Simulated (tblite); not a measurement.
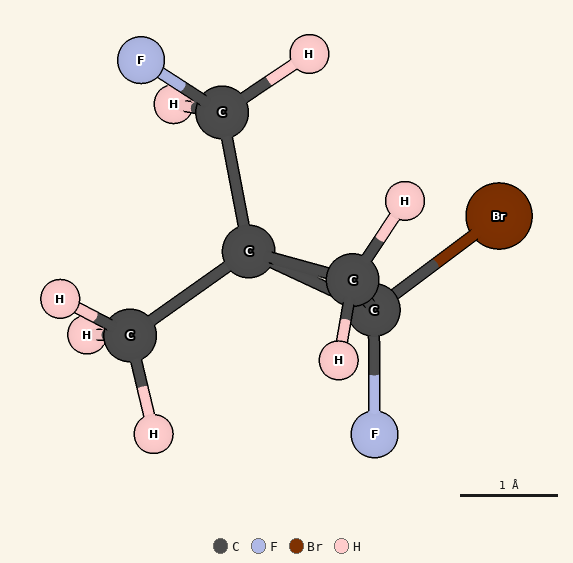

**Figure 1.** The starting structure (ball-and-stick view, seen at a tilt).

Molecular dynamics of C5H7BrF2

C5H7BrF2, computed with GFN2-xTB Langevin dynamics, gas phase (tblite 0.8.0).

The input:
```
{"job": {"kind": "md", "xc": "GFN2-xTB", "basis": "xTB", "temperature": 200, "steps": 2000, "every": 50}, "charge": 0, "multiplicity": 1}
C     -1.416825    -0.712840    -0.076999
C     -0.095553     0.021243    -0.003861
C     -0.188598     1.476069    -0.411964
F     -1.017546     2.146874     0.451850
C      0.887415    -0.352692     1.089352
C      1.152780    -0.742997    -0.324366
F      1.037156    -2.045993    -0.666167
Br     2.614914     0.043701    -1.312000
H     -1.303496    -1.748952     0.230867
H     -1.803262    -0.693356    -1.094817
H     -2.136365    -0.225790     0.578178
H     -0.624916     1.578679    -1.411883
H      0.781279     1.980913    -0.372922
H      0.612224    -1.140514     1.775172
H      1.496379     0.423644     1.527649
```

The first line tells a small driver script what to run in tblite; the rest is the geometry in Å.

Machine: 1 CPU thread, shared host.

Run as:
```bash
OMP_NUM_THREADS=1 python <driver script> task.json out
```

The program's output:
```
t/fs     T/K      E/eV
    0.0   159.5   -756.51216
   25.0   106.4   -756.34358
   50.0    91.8   -756.29384
   75.0    99.8   -756.26743
  100.0   143.9   -756.29279
  125.0   154.6   -756.30973
  150.0    95.7   -756.26782
  175.0   131.8   -756.27216
  200.0   188.2   -756.27541
  225.0   181.1   -756.28083
  250.0   208.4   -756.21957
  275.0   235.1   -756.25008
  300.0   211.5   -756.14267
  325.0   191.1   -756.16969
  350.0   200.7   -756.05269
  375.0   223.0   -755.99512
  400.0   249.7   -756.17381
  425.0   174.7   -756.16947
  450.0   145.5   -756.16229
  475.0   176.9   -756.20772
  500.0   158.8   -756.17841
  525.0   183.5   -756.18755
  550.0   176.0   -756.14718
  575.0   194.2   -756.16176
  600.0   239.8   -756.23067
  625.0   226.5   -756.16091
  650.0   170.7   -756.14361
  675.0   188.9   -756.12067
  700.0   213.2   -756.16914
  725.0   253.4   -756.20487
  750.0   255.6   -756.11849
  775.0   188.3   -756.20293
  800.0   154.0   -756.22944
  825.0   167.7   -756.25298
  850.0   178.7   -756.22653
  875.0   187.7   -756.22583
  900.0   129.8   -756.12470
  925.0   196.2   -756.24192
  950.0   188.2   -756.17763
  975.0   168.1   -756.15432
 1000.0   203.3   -756.26869
```

Trajectory as extended XYZ (Å, eV, eV/Å), 7 of the 41 frames kept, from step=0 to step=40:
```
15
Properties=species:S:1:pos:R:3:forces:R:3 step=0 time_fs=0.0 energy=-756.51216 temperature=159.5
C    -1.4168   -0.7128   -0.0770    0.0004   0.0008   0.0002
C    -0.0956    0.0212   -0.0039   -0.0019  -0.0041  -0.0041
C    -0.1886    1.4761   -0.4120    0.0025  -0.0061   0.0018
F    -1.0175    2.1469    0.4518    0.0012   0.0002   0.0036
C     0.8874   -0.3527    1.0894    0.0036  -0.0034  -0.0005
C     1.1528   -0.7430   -0.3244   -0.0005   0.0013  -0.0005
F     1.0372   -2.0460   -0.6662    0.0020   0.0034   0.0039
Br    2.6149    0.0437   -1.3120   -0.0030  -0.0004  -0.0018
H    -1.3035   -1.7490    0.2309   -0.0021   0.0029  -0.0038
H    -1.8033   -0.6934   -1.0948   -0.0014  -0.0049   0.0044
H    -2.1364   -0.2258    0.5782   -0.0008   0.0014  -0.0045
H    -0.6249    1.5787   -1.4119    0.0012   0.0022  -0.0011
H     0.7813    1.9809   -0.3729    0.0008   0.0025   0.0024
H     0.6122   -1.1405    1.7752    0.0003   0.0025   0.0024
H     1.4964    0.4236    1.5276   -0.0023   0.0016  -0.0023
15
Properties=species:S:1:pos:R:3:forces:R:3 step=7 time_fs=175.0 energy=-756.27216 temperature=131.8
C    -1.5500   -0.6309   -0.1130   -0.7841  -0.4397   1.1041
C    -0.2604    0.1194    0.1136   -0.3471   0.0546  -0.7719
C    -0.3079    1.5394   -0.4215   -0.0753  -0.0468   0.4978
F    -1.2992    2.2791    0.1772   -0.0734  -0.1654  -0.0053
C     0.6955   -0.2968    1.2142    0.6960   0.5854  -1.4695
C     0.9557   -0.6530   -0.2489    0.4285   0.2083   0.7892
F     0.8151   -1.9346   -0.6374   -0.0905  -0.2838   0.0722
Br    2.4672    0.0800   -1.1606    0.2101   0.2374  -0.1876
H    -1.5189   -1.5682    0.4858   -0.1153   0.4083  -0.6971
H    -1.7668   -0.8360   -1.1671    0.3265  -0.0264   0.3057
H    -2.3961   -0.0494    0.2861    0.2885  -0.0752  -0.1415
H    -0.5633    1.4981   -1.4995    0.4451   0.2866   0.4040
H     0.6245    2.0399   -0.1325   -0.0295   0.1592  -0.6157
H     0.4692   -1.1621    1.7685   -0.3947  -0.5027   0.8919
H     1.3663    0.4426    1.6699   -0.4847  -0.3997  -0.1764
15
Properties=species:S:1:pos:R:3:forces:R:3 step=13 time_fs=325.0 energy=-756.16969 temperature=191.1
C    -1.8191   -0.6416   -0.4500   -0.1233  -1.0581   0.1223
C    -0.5073    0.0567   -0.1536   -0.8057   1.1889  -1.7872
C    -0.4041    1.5175   -0.6602   -0.8923  -0.1973   0.4336
F    -1.0310    2.3831    0.2553    0.3162  -0.7286  -0.8240
C     0.2471   -0.2840    1.0420    1.3559   0.6010   2.3180
C     0.7334   -0.7755   -0.2441    0.9444  -1.2259  -1.0034
F     0.6388   -2.1312   -0.5408   -0.0124   1.2436   0.2231
Br    2.5021   -0.1254   -0.9484   -0.8824  -0.2813   0.2249
H    -1.8520   -1.6670   -0.0010    0.3336   0.7412  -0.3050
H    -1.8649   -0.7903   -1.5386   -0.4784   0.2525   0.3731
H    -2.6995   -0.1440   -0.0160    0.5031   0.2151  -0.5235
H    -0.8509    1.6462   -1.6546   -0.4964  -0.0565   0.3015
H     0.5976    1.8880   -0.7757    0.7389  -0.0257   0.3670
H    -0.1427   -0.9842    1.7590   -0.0737  -0.0970   0.1286
H     0.8532    0.5275    1.4876   -0.4276  -0.5720  -0.0492
15
Properties=species:S:1:pos:R:3:forces:R:3 step=20 time_fs=500.0 energy=-756.17841 temperature=158.8
C    -1.8306   -0.2379   -0.1027   -1.0607  -0.5459  -1.2381
C    -0.3954    0.1489    0.0596   -0.0251  -1.8347   0.3525
C    -0.1647    1.5177   -0.4269   -0.0240   1.1235  -0.7007
F    -1.0203    2.3350    0.2550   -0.5234   0.4979   0.1283
C     0.3592   -0.3412    1.2967    0.5514   1.5937  -1.7042
C     0.6914   -0.8973   -0.0693   -0.3886   0.9356   0.8724
F     0.3458   -2.1854   -0.2393    0.1946  -0.0229  -0.3946
Br    2.3124   -0.3580   -0.9375    0.2356  -0.3506  -0.1493
H    -1.9683   -1.3332   -0.2231    0.0763   0.6795   0.2836
H    -2.2550    0.2439   -1.0173    0.3667  -0.4363   0.4746
H    -2.4386    0.1449    0.7061    0.0151  -0.1457   0.3245
H    -0.4399    1.6216   -1.5167    0.4953  -0.0211   0.8148
H     0.8096    1.9347   -0.1746    0.3552  -0.1417  -0.4054
H    -0.1268   -0.9975    1.9385   -0.6337  -0.7958   1.0440
H     0.9417    0.4721    1.7094    0.3653  -0.5353   0.2976
15
Properties=species:S:1:pos:R:3:forces:R:3 step=27 time_fs=675.0 energy=-756.12067 temperature=188.9
C    -1.8787   -0.2755    0.1218   -0.3774  -1.9876  -0.1446
C    -0.5366    0.3378    0.1056    1.0259   1.4954  -1.1034
C    -0.4071    1.7293   -0.4820   -0.7544   1.2083  -0.1948
F    -1.0182    2.6830    0.3402    0.2937  -0.5149  -0.1089
C     0.4081    0.0043    1.2122    1.3459  -0.6795   0.2764
C     0.6183   -0.5483   -0.1822    0.6933  -0.8418   0.2375
F     0.3450   -1.8379   -0.4978   -0.2585  -0.1740   0.4119
Br    2.3266   -0.2406   -1.1534   -0.6160   0.4577   0.2822
H    -1.8479   -1.2898    0.6244   -0.0130   1.0385  -0.6033
H    -2.3132   -0.4111   -0.8777    0.2678   0.0771   0.2256
H    -2.5098    0.3449    0.6898   -0.9465   0.7393   0.6710
H    -0.8679    1.9327   -1.4684   -0.2221  -0.7211   0.2594
H     0.6186    2.0599   -0.6138    0.4284  -0.1155   0.3868
H     0.1090   -0.6511    2.0229   -0.1747  -0.0715  -0.2711
H     1.2240    0.6579    1.5533   -0.6924   0.0896  -0.3246
15
Properties=species:S:1:pos:R:3:forces:R:3 step=33 time_fs=825.0 energy=-756.25298 temperature=167.7
C    -1.7713   -0.5218    0.5057    0.1129   0.5879   0.9314
C    -0.3757    0.0776    0.3939    1.1216  -0.4909  -0.0415
C    -0.3639    1.4672   -0.2651    0.0891  -0.6456   0.0766
F    -1.1973    2.2651    0.4208   -0.6959   0.8662   0.7965
C     0.7564   -0.2981    1.3910    0.0451   0.7936   0.6983
C     0.7864   -0.8233    0.0229    0.0107   0.0280  -0.6148
F     0.6516   -2.1433   -0.1763   -0.3658  -0.2125  -0.0671
Br    2.1352   -0.1823   -1.2714   -0.1770  -0.1182   0.2584
H    -1.7711   -1.3568    1.2067    0.0433  -0.0738  -0.2850
H    -2.1728   -0.8077   -0.4490    0.0770  -0.2872  -0.3920
H    -2.4640    0.2278    0.9183    0.3156  -0.0936  -0.0653
H    -0.8408    1.3734   -1.2436    0.3558  -0.0140  -0.3836
H     0.6001    2.0129   -0.2980   -0.2605  -0.6097  -0.0585
H     0.5970   -0.9747    2.2647   -0.0462   0.6224  -1.0194
H     1.5209    0.4761    1.5777   -0.6259  -0.3525   0.1659
15
Properties=species:S:1:pos:R:3:forces:R:3 step=40 time_fs=1000.0 energy=-756.26869 temperature=203.3
C    -1.4951   -0.3184    0.8523    0.6787  -1.0640   0.3426
C    -0.1347    0.1920    0.3838   -0.6998   1.0843  -0.1748
C    -0.1763    1.5335   -0.3335   -0.9005   0.3425  -1.1082
F    -1.0158    2.4853    0.2357    0.1523  -0.8087   0.0012
C     1.0662   -0.0476    1.2551   -0.9137  -1.4592   0.2428
C     0.9487   -0.7406   -0.0762   -0.3920  -0.4904   0.4513
F     0.6272   -2.0798   -0.1186    0.3009   0.6662   0.2257
Br    2.2261   -0.3787   -1.4537   -0.0816   0.1521  -0.1635
H    -1.4033   -1.4155    0.9914   -0.1660   0.5703   0.1611
H    -2.2697   -0.1699    0.1330   -0.3175   0.2712  -0.6075
H    -1.8273    0.1436    1.7916    0.4016  -0.0689  -0.2985
H    -0.5450    1.4114   -1.4077    0.3513   0.0945   1.1058
H     0.7866    2.0218   -0.3336    0.5144   0.0290  -0.1696
H     0.8578   -0.6918    2.1124    0.3500   0.2808  -0.1028
H     1.7477    0.7438    1.4004    0.7218   0.4002   0.0944
```

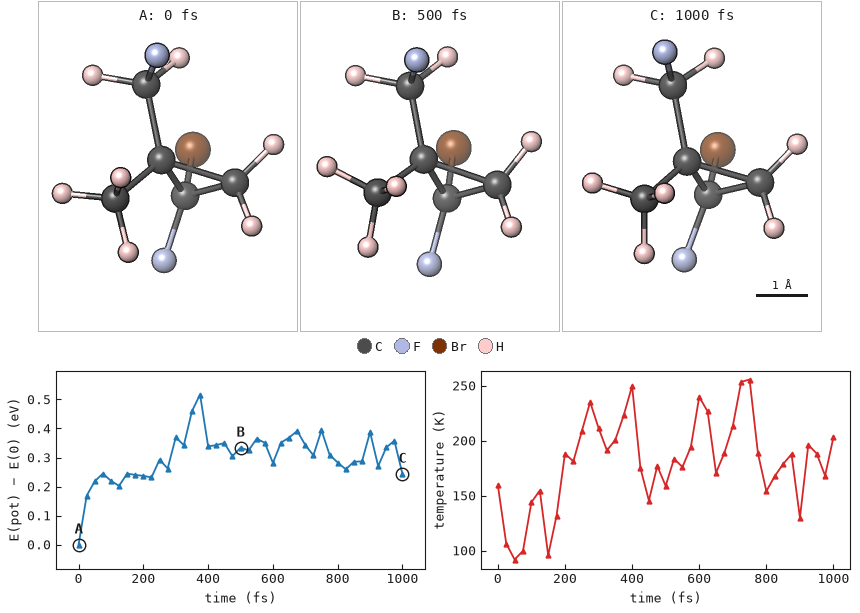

**Figure 2.** Frames of the molecular dynamics (ball-and-stick, seen at a tilt) above the curves, on which the letters mark them. The trajectory kept here has 41 frames over 1000 fs. The temperature starts at 160 K, ranges from 92 to 256 K and averages 192 K over the second half. The potential energy ends 0.243 eV above its first value. After an unweighted best fit of the last frame on the first, the root-mean-square displacement is 0.25 Å, and H10 has moved furthest (0.44 Å).

Key numbers:

- outcome: finished
- mean temperature over the second half: 192 K
- trajectory: 41 frames kept, 1000 fs
- wall time: 21 s
- peak memory: 0.18 GiB

Hardware: one thread of Arm Neoverse N1. The machine was shared with other jobs.
